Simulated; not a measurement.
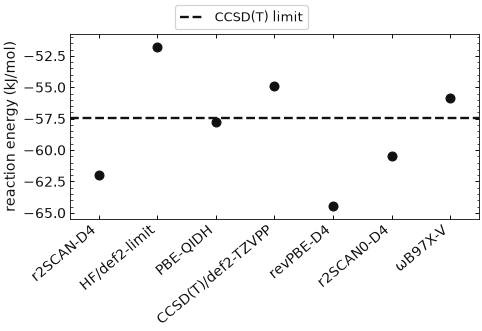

Electronic reaction energy of C₂H₇ClGe ([CH3][GeH]([CH3])[Cl]) + CH₄S (CS) → C₂H₇ClGeS (C[S][GeH]([CH3])[Cl]) + CH₄ (C) (SMILES in brackets) at several levels (functionals in def2-TZVPP unless a basis is named), isolated molecules at PBE0-D4 triple-zeta geometries, minima by their frequencies, no zero-point or thermal terms. The line is frozen-core CCSD(T) at the basis limit (MP2 extrapolated from triple and quadruple zeta, plus CCSD(T) less MP2 in a smaller set). PBE-QIDH holds a correlation term that converges slowly with the basis, so part of the distance to the limit is basis error. No dispersion term is added to PBE-QIDH. The distance of CCSD(T)/def2-TZVPP to the limit includes basis error.

**What do zero-point energy and temperature add?**

Zero-point change 3.0 kJ/mol; at 298.15 K and 1 bar the CCSD(T) limit plus thermal terms gives an enthalpy of reaction of −51.8 and a free energy of −46.7 kJ/mol (harmonic PBE0-D4 modes, ideal gas).

**Give the values.**

```
             level  kJ/mol  less CCSD(T) limit
         r2SCAN-D4   −62.0                −4.6
     HF/def2-limit   −51.8                 5.6
          PBE-QIDH   −57.8                −0.3
CCSD(T)/def2-TZVPP   −54.9                 2.6
         revPBE-D4   −64.5                −7.0
        r2SCAN0-D4   −60.5                −3.0
           ωB97X-V   −55.9                 1.5
     CCSD(T) limit   −57.4                 0.0
```

Known limits of this run: no scalar relativity up to krypton; outer-core shells are correlated without core-valence functions, which makes the correlated values less sure; one conformer of each flexible molecule.
